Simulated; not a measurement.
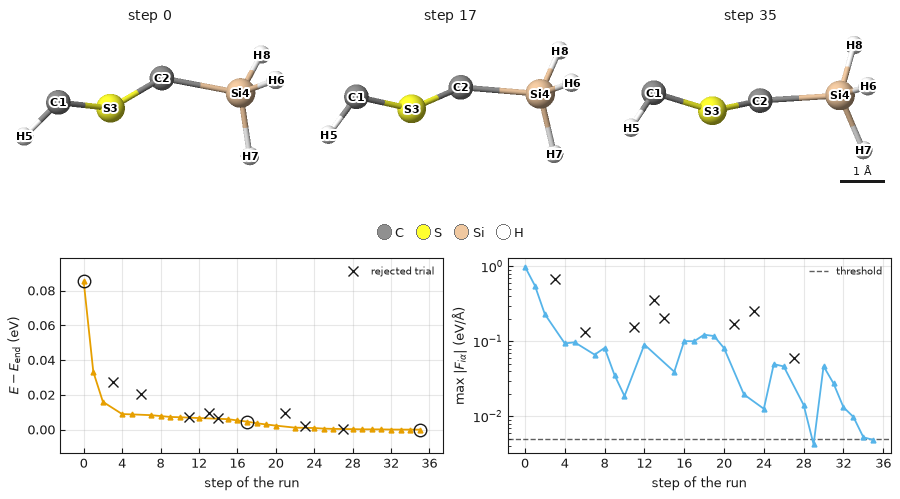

Frames of a relaxation of C2H4SSi, marked on the history of the run. The picture is a ball-and-stick view, seen at a tilt.



The calculation used RKS PBE0-D4/def2-TZVP.

The input:
```yaml
crystal:
  periodic: [false, false, false]
  atoms:
    - {symbol: C, position_ang: [2.521668, 1.529116, 0.563087]}
    - {symbol: C, position_ang: [0.199981, -0.447663, 0.481377]}
    - {symbol: S, position_ang: [1.409116, 0.474021, 0.096445]}
    - {symbol: Si, position_ang: [-1.522853, -0.717171, -0.131418]}
    - {symbol: H, position_ang: [3.396903, 1.568014, -0.118120]}
    - {symbol: H, position_ang: [-2.416815, 0.427368, 0.270426]}
    - {symbol: H, position_ang: [-1.540787, -0.845726, -1.632216]}
    - {symbol: H, position_ang: [-2.047214, -1.987969, 0.470430]}
basis:
  gaussian: {orbitals: def2-TZVP}
hamiltonian: {xc: pbe0, dispersion: d4}
relax: {f_tol: 0.005, max_steps: 200}
```

Command:
```bash
dft run in.yaml --threads 2 --pin off --events-out ev --progress --plain --max-ram 4352MiB
```

Q: What happens along the run?

A: The energy falls by 0.085 eV in 27 accepted moves (35 points after the start). Largest force component: 0.99 eV/Å at the start, 0.0049 eV/Å at the end. The line search rejected the trial steps at points 3, 6, 11, 13, 14, 21, 23, 27 of the run, counted from 0. The forces were under the threshold at step 29 (counted from 0), but the run went on from there. The atom that moves furthest after the best rigid fit is C2 (0.55 Å). Largest moves by element: C 0.55 Å, H 0.42 Å, S 0.09 Å, Si 0.06 Å. Some distances before and after: C2–S3 1.568 → 1.527 Å, C1–S3 1.603 → 1.563 Å, Si4–H7 1.506 → 1.484 Å, C2–Si4 1.848 → 1.827 Å. Among the angles between lasting bonds that change: C1–S3–C2 148.3° → 151.2°, S3–C2–Si4 136.3° → 138.9°, S3–C1–H5 113.1° → 115.6°. Among other motions, groups turn about C2–Si4 by about 60°. From step 0 to 17: C2 moves most (0.23 Å), energy −0.081 eV. From step 17 to 35: C2 moves most (0.32 Å), energy −0.005 eV.

| step | E − E(0), eV | largest force component, eV/Å | note |
| --- | --- | --- | --- |
| 0 | 0.0000 | 0.9940 |  |
| 1 | -0.0520 | 0.5545 |  |
| 2 | -0.0693 | 0.2308 |  |
| 3 | -0.0579 | 0.6778 | rejected |
| 4 | -0.0763 | 0.0941 |  |
| 5 | -0.0765 | 0.0973 |  |
| 6 | -0.0649 | 0.1353 | rejected |
| 7 | -0.0769 | 0.0666 |  |
| 8 | -0.0774 | 0.0820 |  |
| 9 | -0.0780 | 0.0356 |  |
| 10 | -0.0781 | 0.0187 |  |
| 11 | -0.0778 | 0.1569 | rejected |
| 13 | -0.0755 | 0.3591 | rejected |
| 14 | -0.0784 | 0.2032 | rejected |
| 15 | -0.0792 | 0.0394 |  |
| 17 | -0.0806 | 0.1005 |  |
| 18 | -0.0816 | 0.1229 |  |
| 19 | -0.0823 | 0.1179 |  |
| 21 | -0.0757 | 0.1713 | rejected |
| 22 | -0.0841 | 0.0196 |  |
| 23 | -0.0833 | 0.2551 | rejected |
| 24 | -0.0843 | 0.0126 |  |
| 26 | -0.0848 | 0.0464 |  |
| 27 | -0.0847 | 0.0598 | rejected |
| 28 | -0.0850 | 0.0142 |  |
| 30 | -0.0851 | 0.0467 |  |
| 31 | -0.0851 | 0.0276 |  |
| 32 | -0.0852 | 0.0132 |  |
| 34 | -0.0853 | 0.0053 |  |
| 35 | -0.0853 | 0.0049 |  |

The PBE0-D4/def2-TZVP run behind this (8 atoms in its input) needed 97 s on 2 threads of Arm Neoverse V2. The host was shared, and the program was a development build.
